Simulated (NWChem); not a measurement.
Single-point calculation, with input and output: PF3

System: PF3.
Method: HF/pcseg-1, RHF (NWChem 7.3.0).

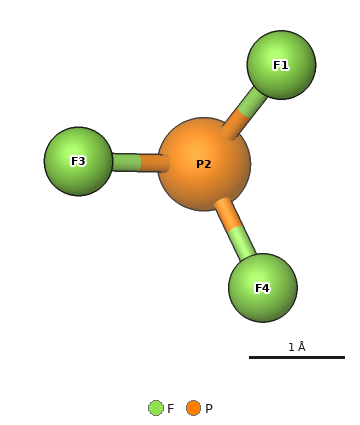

*The structure (ball-and-stick view, seen on its broad side; atoms are numbered from 1 in the order of the input).*

Bond lengths as drawn: F–P 1.57 Å.

### Results in brief

- outcome: converged
- total energy: −639.017181 hartree
- basis functions: 60
- hardware: 1 thread of AMD EPYC (Zen 4), 16 GiB of memory available, shared host
- wall time: 4.5 s
- peak memory: 0.099 GiB

### Input file
```
start f3p
title "F3P hf"
memory total 2200 mb

geometry units angstroms noautosym nocenter noautoz
 F       -1.187740       0.695760      -3.041410
 P       -1.036270      -0.503220      -4.046060
 F       -0.100650      -1.400400      -3.157400
 F        0.082160       0.126980      -4.952600
end

basis spherical bse
 F library pcseg-1
 P library pcseg-1
end

scf
 thresh 1e-08
 maxiter 80
 print low
end

task scf
```

Launch command:
```bash
nwchem f3p.nw > f3p.out
```

### What the program printed
```
Northwest Computational Chemistry Package (NWChem) 7.3.0
             --------------------------------------------------------

           Job information
           ---------------

    nwchem branch   = 7.3.0
    use scalapack   = T
    input           = f3p.nw
    prefix          = f3p.
    data base       = ./f3p.db
    status          = startup
    nproc           =        1

           Memory information
           ------------------

    heap     =     72089600 doubles =      550.0 Mbytes
    stack    =     72089597 doubles =      550.0 Mbytes
    global   =    144179200 doubles =     1100.0 Mbytes (distinct from heap & stack)
    total    =    288358397 doubles =     2200.0 Mbytes
    verify   = yes
    hardfail = no

           Directory information
           ---------------------

  0 permanent = .
  0 scratch   = .

                                NWChem Input Module
                                -------------------

                                      F3P hf
                                      ------

 Scaling coordinates for geometry "geometry" by  1.889725989
 (inverse scale =  0.529177249)

                             Geometry "geometry" -> ""
                             -------------------------

 Output coordinates in angstroms (scale by  1.889725989 to convert to a.u.)

  No.       Tag          Charge          X              Y              Z
 ---- ---------------- ---------- -------------- -------------- --------------
    1 F                    9.0000    -1.18774000     0.69576000    -3.04141000
    2 P                   15.0000    -1.03627000    -0.50322000    -4.04606000
    3 F                    9.0000    -0.10065000    -1.40040000    -3.15740000
    4 F                    9.0000     0.08216000     0.12698000    -4.95260000

      Atomic Mass
      -----------

      F                 18.998400
      P                 30.973760

 Effective nuclear repulsion energy (a.u.)     190.7619660576

            Nuclear Dipole moment (a.u.)
            ----------------------------
        X                 Y               Z
 ---------------- ---------------- ----------------
   -49.8889928656   -24.0887907107  -304.3471545771

            XYZ format geometry
            -------------------
     4
 geometry
 F                    -1.18774000     0.69576000    -3.04141000
 P                    -1.03627000    -0.50322000    -4.04606000
 F                    -0.10065000    -1.40040000    -3.15740000
 F                     0.08216000     0.12698000    -4.95260000

 ==============================================================================
                                internuclear distances
 ------------------------------------------------------------------------------
       center one      |      center two      | atomic units |  angstroms
 ------------------------------------------------------------------------------
    2 P                |   1 F                |     2.96983  |     1.57157
    3 F                |   2 P                |     2.96996  |     1.57163
    4 F                |   2 P                |     2.96985  |     1.57158
 ------------------------------------------------------------------------------
                         number of included internuclear distances:          3
 ==============================================================================

 ==============================================================================
                                 internuclear angles
 ------------------------------------------------------------------------------
        center 1       |       center 2       |       center 3       |  degrees
 ------------------------------------------------------------------------------
    1 F                |   2 P                |   3 F                |    97.55
    1 F                |   2 P                |   4 F                |    97.55
    3 F                |   2 P                |   4 F                |    97.55
 ------------------------------------------------------------------------------
                            number of included internuclear angles:          3
 ==============================================================================

                      Basis "ao basis" -> "" (spherical)
                      -----
  [basis functions not shown]

 Summary of "ao basis" -> "" (spherical)
 ------------------------------------------------------------------------------
       Tag                 Description            Shells   Functions and Types
 ---------------- ------------------------------  ------  ---------------------
 F                          pcseg-1                  6       14   3s2p1d
 P                          pcseg-1                  8       18   4s3p1d

                                 NWChem SCF Module
                                 -----------------

                                      F3P hf

  ao basis        = "ao basis"
  functions       =    60
  atoms           =     4
  closed shells   =    21
  open shells     =     0
  charge          =   0.00
  wavefunction    = RHF
  input vectors   = atomic
  output vectors  = ./f3p.movecs
  use symmetry    = F
  symmetry adapt  = F

 Forming initial guess at       0.0s

 Starting SCF solution at       0.2s

       Final RHF  results
       ------------------

         Total SCF energy =   -639.017180830941
      One-electron energy =  -1267.915884393568
      Two-electron energy =    438.136737504993
 Nuclear repulsion energy =    190.761966057634

        Time for solution =      3.5s

 Task  times  cpu:        3.7s     wall:        3.7s
 Total times  cpu:        3.7s     wall:        3.7s
```
